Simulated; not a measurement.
# Cl on Ni(111): change of the work function, part 2 of 7

Aim: the work function of Ni(111) at several coverages of Cl (hcp site), and the dipole that each adsorbate carries.

Plane-wave DFT, PBE, built-in PAW (the session's first sound run).

So far: Set-up; The clean slab.

## 2. The clean slab (continued)

Site moment by atom:

```tsv
atom	site moment (μB)
Ni1	0.700
Ni2	0.706
Ni3	0.707
Ni4	0.702
```

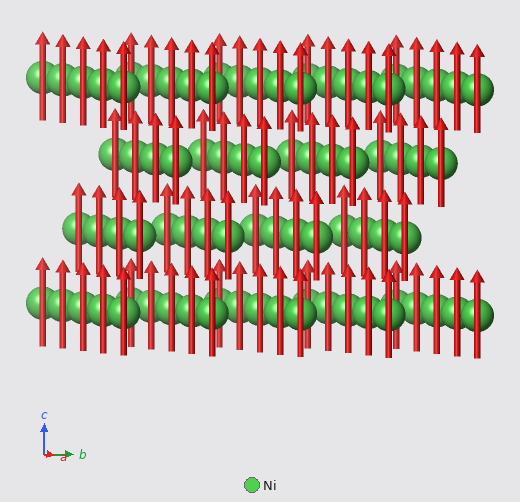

Site moment as arrows, the longest 0.707 μB. Up and down stand for the sign. Arrows give size and sign along the axis of quantisation, drawn up and down the page. 4×4×1 cells are drawn. Some periodic images of atoms are drawn too.

The relaxation took 3 steps and lowered the energy by 0.0020 eV; the largest force on the free atoms ends at 0.0023 eV/Å.

The work function of the upper face is 5.07 eV.

## 3. The covered slab, k-mesh 7×7×1, coverage 0.25 ML

System of this step: Cl/Ni(111). The cell holds 17 atoms: 16 Ni and 1 Cl. Cell: a = 4.978 Å, b = 4.978 Å, c = 25.953 Å, α = 90.0°, β = 90.0°, γ = 60.0°. Vacuum lies along c.

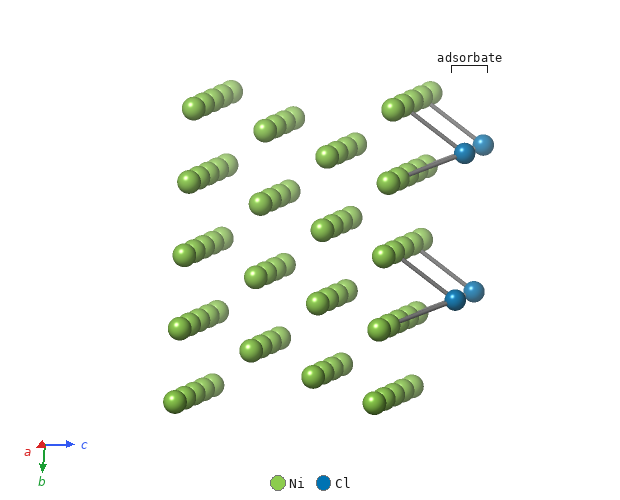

The cell of this step (nickel green, chlorine blue). Bonds to atoms that aren't drawn are left out. 2×2×1 cells are drawn. Some periodic images of atoms are drawn too.

The clean slab as it ended is repeated in the plane and the adsorbate is set on one face; the cell's size fixes the coverage, and the k-mesh shrinks with it to keep the sampling density about even. Adsorbate and upper layers relax, since the dipole depends on the height.

File input.yaml:

```yaml
crystal:
  lattice:
    - [4.9780317395, 0.0, 0.0]
    - [2.4890158698, 4.3111019473, 0.0]
    - [0.0, 0.0, 25.9527410432]
  atoms:
    - { symbol: Ni, position: [0.0, 0.0, 0.3467841792], spin: 0.7 }
    - { symbol: Ni, position: [0.1666666667, 0.1666666667, 0.4250908576], spin: 0.71 }
    - { symbol: Ni, position: [0.3333333333, 0.3333333333, 0.5031450761], spin: 0.71 }
    - { symbol: Ni, position: [0.0, 0.0, 0.5804527144], spin: 0.7 }
    - { symbol: Ni, position: [0.0, 0.5, 0.3467841792], spin: 0.7 }
    - { symbol: Ni, position: [0.1666666667, 0.6666666667, 0.4250908576], spin: 0.71 }
    - { symbol: Ni, position: [0.3333333333, 0.8333333333, 0.5031450761], spin: 0.71 }
    - { symbol: Ni, position: [0.0, 0.5, 0.5804527144], spin: 0.7 }
    - { symbol: Ni, position: [0.5, 0.0, 0.3467841792], spin: 0.7 }
    - { symbol: Ni, position: [0.6666666667, 0.1666666667, 0.4250908576], spin: 0.71 }
    - { symbol: Ni, position: [0.8333333333, 0.3333333333, 0.5031450761], spin: 0.71 }
    - { symbol: Ni, position: [0.5, 0.0, 0.5804527144], spin: 0.7 }
    - { symbol: Ni, position: [0.5, 0.5, 0.3467841792], spin: 0.7 }
    - { symbol: Ni, position: [0.6666666667, 0.6666666667, 0.4250908576], spin: 0.71 }
    - { symbol: Ni, position: [0.8333333333, 0.8333333333, 0.5031450761], spin: 0.71 }
    - { symbol: Ni, position: [0.5, 0.5, 0.5804527144], spin: 0.7 }
    - { symbol: Cl, position: [0.3333333333, 0.3333333333, 0.6532158208] }
magnetization:
  spin_polarized: true
kpoints:
  mp_grid: { grid: [7, 7, 1] }
hamiltonian:
  xc: pbe
scf:
  occupations: { method: fermi_dirac, width: 0.1 }
  convergence: { dr2_threshold: 1.0e-08 }
efield:
  axis: 3
  dipole_correction: true
  ramp_position: 0.97
  ramp_width: 0.06
relax:
  f_tol: 0.02
  max_steps: 60
  constraints: [{ sites: [0, 1, 4, 5, 8, 9, 12, 13] }]
output:
  bader: true
  dos: { projected: true, e_range: [-8, 4] }
  write_potential: true
  write_density: true
  volumetric_format: npy
  elf: true
```

On the command line:

```bash
$ dft run input.yaml --threads 4 --pin off --max-ram 12288MiB --backend cpu --events-out ev --progress --plain --runs-dir out
```

Numbers of over 12 decimals in the logs are rounded to 6 here.

The log of the run:

```text
[...]
Crystal: 17 atoms, lattice volume = 556.967 Å³
Basis set: ecut = 420 eV, 10905 PW (Γ), exchange–correlation on 72×72×360 points (8 copies of the dense FFT grid, shifted against one another)
Bands: 184, of which v1, the nominal top of the filled ones, is band 148 counted from 1 (147 counted from 0)
Symmetry: 6 space group operations
k-points: 8 of 49 (time reversal used)
[...]
Starting moments: Σ|m| = 11.28 μB on 16 of 17 sites
[...]
SCF iter   1: F=—  HF=-94496.589304 eV  |F-HF|=—  |Δ(HF+E_count)|=         —  Δρ=2.79e-2 (↑1.11e-2 ↓2.79e-2)  dr2=1.45e1  dr2_m=1.03e0  M=11.978 μB ∫|m|=12.600 μB  β_m=1.00  ethr=3.10e-3  p=-0.000 e·Å  D=-2.87e-7 V/Å  ΔV_dip=0.00 eV  dr2_dipole=5.73e-1  V_vac-E_F(+/−)=7.18/7.18 eV  ⟨swp⟩=9.4  Hψ=14567  notcnv=0  defer=216
[...]
SCF iter  17: F=-94512.160820 eV  HF=-94512.160820 eV  |F-HF|=2.26e-9  |Δ(HF+E_count)|=   4.58e-9  Δρ=4.85e-7 (↑2.56e-7 ↓4.85e-7)  dr2=3.84e-9  dr2_m=1.56e-10  M=10.689 μB ∫|m|=12.274 μB  ethr=1.35e-12  p=-0.020 e·Å  D=-6.38e-3 V/Å  ΔV_dip=0.17 eV  dr2_dipole=2.64e-10  V_vac-E_F(+/−)=5.24/5.07 eV  ⟨swp⟩=13.5  Hψ=23483  notcnv=0
SCF 1 converged in 17 iterations: F = -94512.160820 eV  dr2 = 3.84e-9
[...]
relax step   1: F+E_penalty+E_count = -94512.16082002 eV  Δ(F+E_penalty+E_count) = +0.000e0 eV  max|allowed force component| = 5.190e-1 eV/Å  Δτ_max = 0.0000 Å  (17 SCF iters, accepted)
[...]
SCF iter  14: F=-94512.184660 eV  HF=-94512.184660 eV  |F-HF|=6.77e-9  |Δ(HF+E_count)|=   3.29e-9  Δρ=8.29e-7 (↑2.92e-7 ↓8.29e-7)  dr2=8.59e-9  dr2_m=5.35e-10  M=10.667 μB ∫|m|=12.250 μB  ethr=1.00e-12  p=-0.013 e·Å  D=-4.22e-3 V/Å  ΔV_dip=0.11 eV  dr2_dipole=1.67e-9  V_vac-E_F(+/−)=5.18/5.07 eV  ⟨swp⟩=10.4  Hψ=20810  notcnv=0
SCF 2 converged in 14 iterations: F = -94512.184660 eV  dr2 = 8.59e-9
relax step   2: F+E_penalty+E_count = -94512.18465985 eV  Δ(F+E_penalty+E_count) = -2.384e-2 eV  max|allowed force component| = 4.000e-1 eV/Å  Δτ_max = 0.0193 Å  (14 SCF iters, accepted)
SCF iter   1: F=—  HF=-94512.215999 eV  |F-HF|=—  |Δ(HF+E_count)|=         —  Δρ=2.29e-3 (↑1.62e-3 ↓2.29e-3)  dr2=8.38e-2  dr2_m=7.95e-3  M=10.603 μB ∫|m|=12.184 μB  β_m=1.00  ethr=2.28e-4  p=-0.013 e·Å  D=-4.22e-3 V/Å  ΔV_dip=0.11 eV  dr2_dipole=2.81e-2  V_vac-E_F(+/−)=5.16/5.05 eV  ⟨swp⟩=4.2  Hψ=6779  notcnv=0  defer=290
[...]
SCF iter  14: F=-94512.213104 eV  HF=-94512.213104 eV  |F-HF|=1.37e-9  |Δ(HF+E_count)|=   1.14e-8  Δρ=5.96e-7 (↑3.85e-7 ↓5.96e-7)  dr2=4.56e-9  dr2_m=3.12e-10  M=10.583 μB ∫|m|=12.159 μB  ethr=1.36e-12  p=0.008 e·Å  D=2.53e-3 V/Å  ΔV_dip=-0.07 eV  dr2_dipole=3.24e-10  V_vac-E_F(+/−)=5.01/5.07 eV  ⟨swp⟩=11.2  Hψ=20520  notcnv=0
SCF 3 converged in 14 iterations: F = -94512.213104 eV  dr2 = 4.56e-9
relax step   3: F+E_penalty+E_count = -94512.21310415 eV  Δ(F+E_penalty+E_count) = -2.844e-2 eV  max|allowed force component| = 6.261e-2 eV/Å  Δτ_max = 0.0595 Å  (14 SCF iters, accepted)
[...]
relax step   4: F+E_penalty+E_count = -94512.21344552 eV  Δ(F+E_penalty+E_count) = -3.414e-4 eV  max|allowed force component| = 2.727e-2 eV/Å  Δτ_max = 0.0086 Å  (11 SCF iters, accepted)
SCF iter   1: F=—  HF=-94512.213826 eV  |F-HF|=—  |Δ(HF+E_count)|=         —  Δρ=9.52e-5 (↑7.05e-5 ↓9.52e-5)  dr2=2.03e-4  dr2_m=1.13e-5  M=10.595 μB ∫|m|=12.173 μB  β_m=1.00  ethr=7.53e-7  p=0.005 e·Å  D=1.70e-3 V/Å  ΔV_dip=-0.04 eV  dr2_dipole=3.03e-5  V_vac-E_F(+/−)=5.03/5.07 eV  ⟨swp⟩=2.1  Hψ=5125  notcnv=0  defer=25
[...]
SCF iter  13: F=-94512.213534 eV  HF=-94512.213534 eV  |F-HF|=5.15e-9  |Δ(HF+E_count)|=  4.51e-10  Δρ=5.13e-7 (↑5.42e-8 ↓5.13e-7)  dr2=4.87e-9  dr2_m=3.01e-10  M=10.594 μB ∫|m|=12.172 μB  ethr=1.00e-12  p=0.006 e·Å  D=1.81e-3 V/Å  ΔV_dip=-0.05 eV  dr2_dipole=1.22e-9  V_vac-E_F(+/−)=5.03/5.07 eV  ⟨swp⟩=8.6  Hψ=16099  notcnv=0
SCF 5 converged in 13 iterations: F = -94512.213534 eV  dr2 = 4.87e-9
relax step   5: F+E_penalty+E_count = -94512.21353405 eV  Δ(F+E_penalty+E_count) = -8.852e-5 eV  max|allowed force component| = 3.053e-4 eV/Å  Δτ_max = 0.0018 Å  (13 SCF iters, accepted)
NSCF: frozen V_eff on 8 k-points
[...]
SCF converged after 13 iterations
Magnetization: 10.5943 μB (152.7972 up, 142.2028 down)
Absolute magnetization: 12.1840 μB (∫|ρ↑−ρ↓|, with the PAW one-centre terms)
[...]
Per-site moments (μB) at R_I (Å): [(0.698001, 1.026719), (0.701808, 1.020845), (0.730241, 1.020845), (0.760301, 0.997230), (0.704313, 1.026719), (0.701808, 1.020845), (0.682769, 0.997230), (0.680863, 0.947117), (0.704313, 1.026719), (0.701808, 1.020845), (0.682769, 0.997230), (0.680863, 0.947117), (0.704313, 1.026719), (0.696962, 1.023517), (0.682769, 0.997230), (0.680863, 0.947117), (0.061307, 0.947117)]
Free energy (F): -94512.213534 eV
[...]
Internal energy: -94511.297580 eV  (E = F + TS)
E sigma→0 (E₀):  -94511.755557 eV
Entropy (-TS):   -0.915954 eV (-53.880 meV/atom)
Fermi energy:    2.654352 eV
Dipole field:    D = 0.001780 V/Å  (p = 0.005479 e·Å, saw-weighted, corrected)
Work function:   Φ+ = 5.0263 eV   Φ− = 5.0726 eV
[...]
--- Forces (eV/Å), atoms counted from 1 ---
  atom   1  Ni     0.00000000    -0.00000000     0.14884644
  atom   2  Ni    -0.00283683    -0.00163784    -0.14867808
  atom   3  Ni    -0.00000000     0.00000000    -0.00023452
  atom   4  Ni    -0.00000000    -0.00000000     0.00018777
  atom   5  Ni    -0.00652715     0.00376845     0.13537996
  atom   6  Ni     0.00000000     0.00327569    -0.14867808
  atom   7  Ni    -0.00003547     0.00002048    -0.00024149
  atom   8  Ni     0.00013968    -0.00008064    -0.00030534
  atom   9  Ni    -0.00000000    -0.00753690     0.13537996
  atom  10  Ni     0.00283683    -0.00163784    -0.14867808
  atom  11  Ni    -0.00000000    -0.00004095    -0.00024149
  atom  12  Ni     0.00000000     0.00016128    -0.00030534
  atom  13  Ni     0.00652715     0.00376845     0.13537996
  atom  14  Ni    -0.00000000    -0.00000000    -0.10709922
  atom  15  Ni     0.00003547     0.00002048    -0.00024149
  atom  16  Ni    -0.00013968    -0.00008064    -0.00030534
  atom  17  Cl     0.00000000     0.00000000    -0.00013352
  max |Σ_I F_I| component: 3.21e-5 eV/Å
--- Band table (eV; the first three rows and the last of 16) ---
  k-point 0 ↑: bands = [... 144 lower, 2.0966, 2.1580, 2.1729, 2.1729, 2.2425, 2.2427, 2.2427, 2.3293, ... 32 higher]
  k-point 1 ↑: bands = [... 144 lower, 2.0462, 2.0672, 2.0677, 2.0950, 2.1362, 2.1499, 2.1634, 2.4440, ... 32 higher]
  k-point 2 ↑: bands = [... 144 lower, 1.9550, 1.9954, 2.0111, 2.0265, 2.0556, 2.0877, 2.1096, 2.1331, ... 32 higher]
  k-point 7 ↓: bands = [... 144 lower, 2.6831, 2.7047, 2.7284, 2.7647, 2.7723, 2.7950, 2.8117, 2.8346, ... 32 higher]
--- Relaxed structure (5 steps of the walk, 5 accepted, 0 SCFs on fresh bases) ---
  F+E_penalty+E_count = -94512.21353405 eV   max|allowed force component| = 3.053e-4 eV/Å
  atoms:
    - { symbol: Ni, position: [1.3061447348317426e-17, 1.3061447348317427e-17, 0.346784] }
    - { symbol: Ni, position: [0.166667, 0.166667, 0.425091] }
    - { symbol: Ni, position: [0.333333, 0.333333, 0.502725] }
    - { symbol: Ni, position: [1.2779592752939046e-17, 1.2779592752933391e-17, 0.577922] }
    - { symbol: Ni, position: [-5.551115123125783e-17, 0.500000, 0.346784] }
    - { symbol: Ni, position: [0.166667, 0.666667, 0.425091] }
    - { symbol: Ni, position: [0.335950, 0.832025, 0.503338] }
    - { symbol: Ni, position: [-0.0025623, 0.501281, 0.581815] }
    - { symbol: Ni, position: [0.5, 1.3061447347913529e-17, 0.346784] }
    - { symbol: Ni, position: [0.666667, 0.166667, 0.425091] }
    - { symbol: Ni, position: [0.832025, 0.335950, 0.503338] }
    - { symbol: Ni, position: [0.501281, -0.0025623, 0.581815] }
    - { symbol: Ni, position: [0.5, 0.5, 0.346784] }
    - { symbol: Ni, position: [0.666667, 0.666667, 0.425091] }
    - { symbol: Ni, position: [0.832025, 0.832025, 0.503338] }
    - { symbol: Ni, position: [0.501281, 0.501281, 0.581815] }
    - { symbol: Cl, position: [0.333333, 0.333333, 0.650471] }
--- Bader charges: 17 sites ---
  site symbol  charge [e]  shift [e]    m [muB]
     0     Ni     -0.0268     0.0001     0.6541
     1     Ni      0.0263     0.0001     0.6618
     2     Ni      0.0293     0.0002     0.6909
     3     Ni      0.0342     0.0001     0.7203
     4     Ni     -0.0265     0.0001     0.6605
     5     Ni      0.0263     0.0001     0.6618
     6     Ni      0.0171     0.0000     0.6434
     7     Ni      0.1171     0.0001     0.6342
     8     Ni     -0.0265     0.0001     0.6605
     9     Ni      0.0263     0.0001     0.6618
    10     Ni      0.0171     0.0000     0.6434
    11     Ni      0.1171     0.0001     0.6342
    12     Ni     -0.0265     0.0001     0.6605
    13     Ni      0.0224     0.0001     0.6563
    14     Ni      0.0171     0.0000     0.6434
    15     Ni      0.1171     0.0001     0.6342
    16     Cl     -0.4613     0.0002     0.0731
  estimated error of the sums over rays = 3.2e-4 e
```

Elapsed: 10 min, on 4 threads of Arm Neoverse V1, shared host; peak memory 3.1 GiB.

The steps of the relaxation:

```tsv
step	energy less that of the first step (eV)	largest force component (eV/Å)
1	0.0000	0.5190
2	-0.0238	0.4000
3	-0.0523	0.0626
4	-0.0526	0.0273
5	-0.0527	0.0003
```

The run keeps the 6 symmetry operations that it works with, so distortions that break them were not tested.

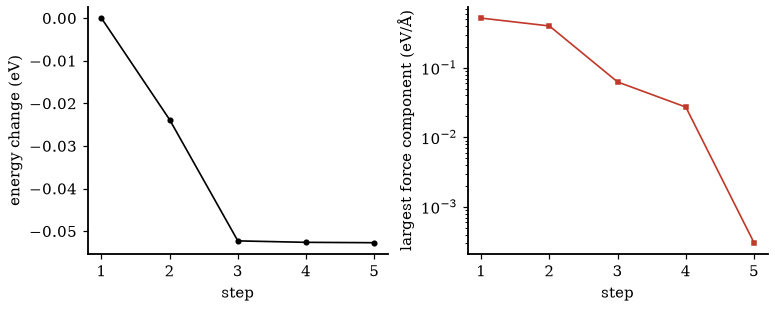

Energy and largest force along the relaxation.

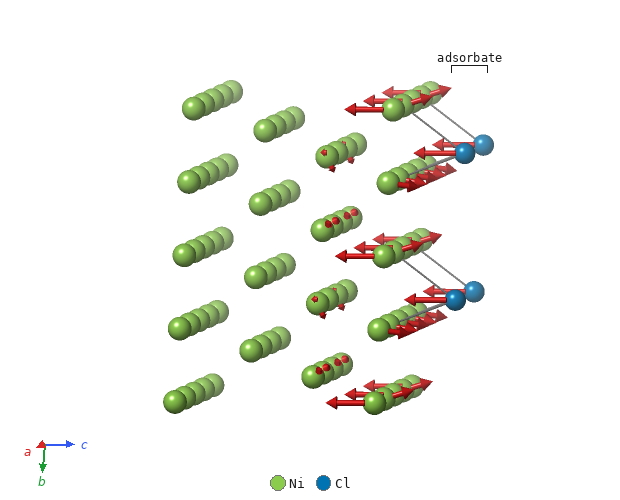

Displacements in the relaxation, exaggerated; the longest in the cell stands for 0.07 Å. Bonds to atoms that aren't drawn are left out. 2×2×1 cells are drawn. Some periodic images of atoms are drawn too.

The atoms that moved most (Å):

```tsv
atom	dx	dy	dz	length
Cl17	0.000	0.000	-0.071	0.071
Ni4	0.000	0.000	-0.066	0.066
Ni8	-0.010	0.006	0.035	0.037
Ni16	0.010	0.006	0.035	0.037
Ni12	0.000	-0.011	0.035	0.037
Ni15	-0.010	-0.006	0.005	0.012
Ni7	0.010	-0.006	0.005	0.012
Ni11	0.000	0.011	0.005	0.012
```

Final coordinates:

```
Ni Cl
1.0
     4.97803    0.00000    0.00000
     2.48902    4.31110    0.00000
     0.00000    0.00000   25.95274
Ni Cl
16 1
Direct
  0.00000 0.00000 0.34678
  0.16667 0.16667 0.42509
  0.33333 0.33333 0.50272
  0.00000 0.00000 0.57792
  0.00000 0.50000 0.34678
  0.16667 0.66667 0.42509
  0.33595 0.83203 0.50334
  0.99744 0.50128 0.58181
  0.50000 0.00000 0.34678
  0.66667 0.16667 0.42509
  0.83203 0.33595 0.50334
  0.50128 0.99744 0.58181
  0.50000 0.50000 0.34678
  0.66667 0.66667 0.42509
  0.83203 0.83203 0.50334
  0.50128 0.50128 0.58181
  0.33333 0.33333 0.65047
```

Numbers from this step:

```yaml
energy_at_zero_smearing: -94511.7556 eV
total_moment: 10.59 μB
work_function_upper_face: 5.026 eV
work_function_lower_face: 5.073 eV
dipole_along_the_normal: 0.005479 e·Å
step_between_the_vacuum_levels: -0.04622 eV
```

Running mean over 2.032 Å of the planar mean; the ramp of the sawtooth is left out. The electron's electrostatic potential energy less the Fermi level by z:

```tsv
z (Å)	electron's electrostatic potential energy less the Fermi level (eV)
4	5.07
5	5.07
6	5.02
7	4.38
8	-3.19
9	-10.1
10	-10.3
11	-10.4
12	-10.5
13	-10.4
14	-10.5
15	-10.4
16	-6.29
17	0.956
18	3.53
19	4.95
20	5.02
21	5.03
22	5.03
```

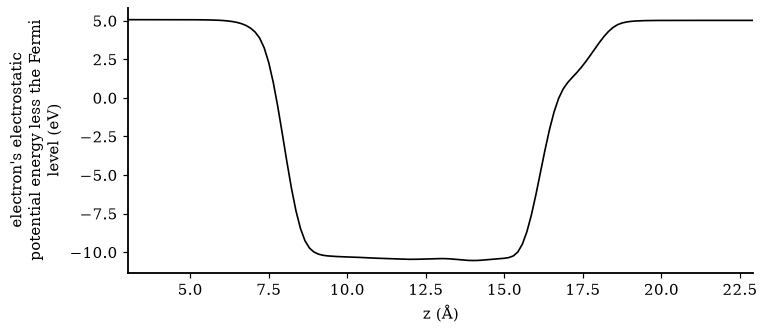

Electron's electrostatic potential energy less the Fermi level, plotted against z.

The density of states has structure finer than the step of the table below, so its rows give means over 0.5 eV, whole bins alone (the curve runs from -8 to 1.98 eV). Peaks (eV: height): total -2.08: 58.6, -1.68: 56.1, -1.59: 71.0, -1.29: 59.3, -0.99: 65.3, -0.66: 81.2, -0.60: 71.1; up -2.17: 34.6, -2.08: 40.7, -1.68: 32.1, -1.56: 39.3, -0.93: 32.1, -0.66: 52.6, -0.60: 48.9; down -1.59: 38.0, -1.53: 35.9, -1.41: 34.7, -0.99: 38.4, 0.12: 40.1, 0.18: 41.4, 0.24: 34.7.

Table of density of states by energy, zero at the Fermi level; means over each step; values in states/eV a cell:

```tsv
energy (eV)	total	up	down
-7.5	1.20	0.594	0.602
-7.0	2.24	1.11	1.12
-6.5	2.57	1.31	1.27
-6.0	4.77	2.51	2.26
-5.5	4.58	2.56	2.01
-5.0	9.57	5.03	4.53
-4.5	10.0	6.59	3.42
-4.0	20.1	13.7	6.44
-3.5	23.8	12.9	10.8
-3.0	26.4	14.0	12.4
-2.5	34.2	22.3	12.0
-2.0	40.3	23.1	17.3
-1.5	49.3	22.0	27.2
-1.0	44.1	26.9	17.1
-0.5	41.1	20.1	21.0
0.0	29.0	2.96	26.1
0.5	10.5	2.92	7.54
1.0	5.91	2.36	3.56
1.5	5.09	2.67	2.42
```

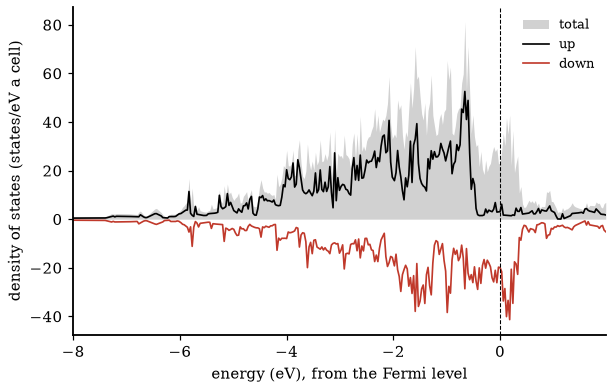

Density of states against energy. Down spins are drawn negative.

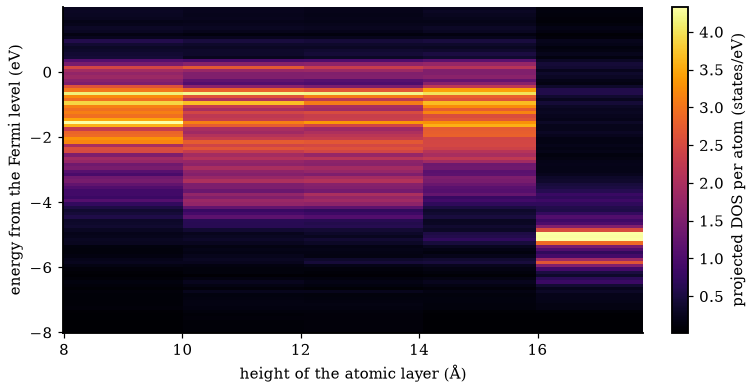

Projected DOS per atom over height of the atomic layer and energy from the Fermi level. Layers: Ni4 Ni4 Ni4 Ni4 Cl from below.

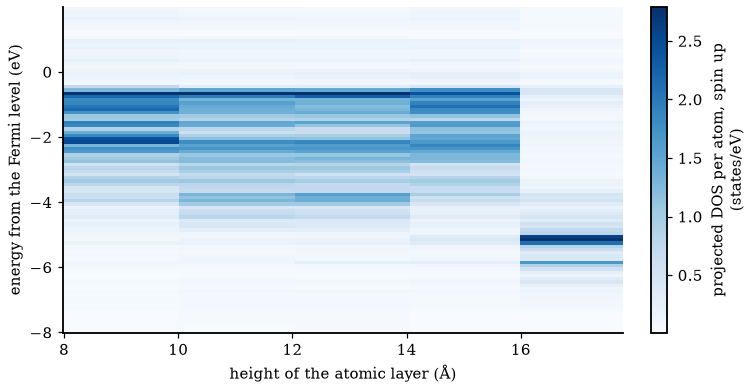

Projected DOS per atom, spin up over height of the atomic layer and energy from the Fermi level. Layers: Ni4 Ni4 Ni4 Ni4 Cl from below.

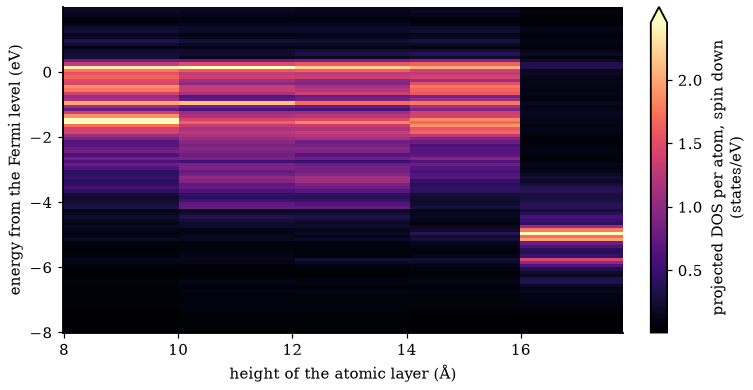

Projected DOS per atom, spin down over height of the atomic layer and energy from the Fermi level. Layers: Ni4 Ni4 Ni4 Ni4 Cl from below.

Site moment by atom:

```tsv
atom	site moment (μB)
Ni1	0.698
Ni2	0.702
Ni3	0.730
Ni4	0.760
Ni5	0.704
Ni6	0.702
Ni7	0.683
Ni8	0.681
Ni9	0.704
Ni10	0.702
Ni11	0.683
Ni12	0.681
Ni13	0.704
Ni14	0.697
Ni15	0.683
Ni16	0.681
Cl17	0.061
```

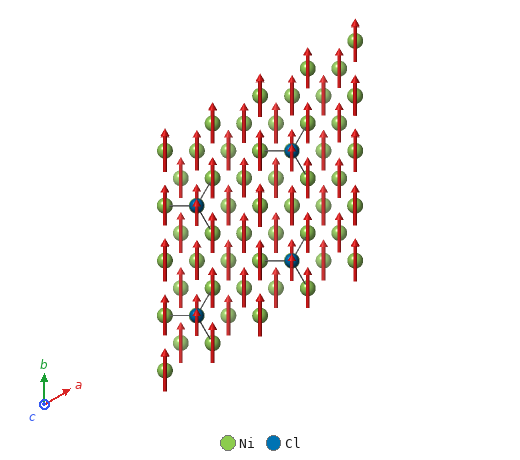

Site moment as arrows, the longest 0.760 μB. Up and down stand for the sign. Arrows give size and sign along the axis of quantisation, drawn up and down the page. Each arrow also spans its atom, so small moments look longer than they are. Bonds to atoms that aren't drawn are left out. 2×2×1 cells are drawn. Some periodic images of atoms are drawn too.

(Continued in part 3 of 7.)

[Logs are printed without paths, hosts, clocks, repeated set-up lines and the standing remarks that a program may print on its own settings, such as how far it seeks lower states.]

[Hosts, paths, dates, database ids (printed as entryN), source tags and the programs' standing remarks are cut or masked in the printed files.]

[Maps of the electrostatic potential energy from the program leave out the sawtooth potential of an applied field or a dipole correction, so their vacuum need not be flat; planar profiles and work functions include it.]
